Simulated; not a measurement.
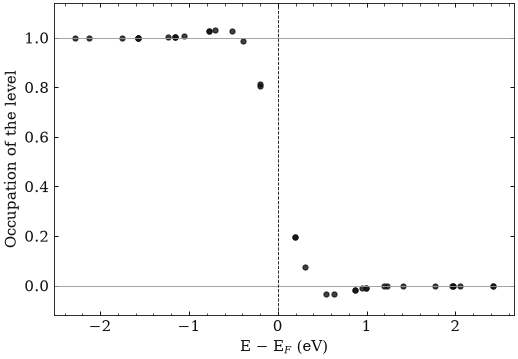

Occupations of the one-electron levels of the k mesh against their energy, from a run on SiC, space group Pm-3m, 2 atoms in the cell, CsCl type, with the program.

Question: Which smearing scheme was used (Fermi-Dirac, Gaussian, Methfessel-Paxton or cold), and about what width?

Answer: Methfessel-Paxton smearing with a width of 0.5 eV. The occupations overshoot on both sides, up to 1.031 below the Fermi level and down to −0.035 above it; for the first-order scheme these extremes (±0.035) lie 1.22 widths, here 0.61 eV, from the Fermi level.

Question: Is that width safe?

Answer: It is wide: energies, forces and moments pick up smearing errors, and small gaps get partly filled, so it should be reduced or extrapolated to zero width.

The run behind this (2 atoms in its input) needed 0.27 s of wall time on 4 threads of Arm Neoverse V1, with a peak memory of 0.25 GiB. The host was shared with other jobs. The program was a development build.
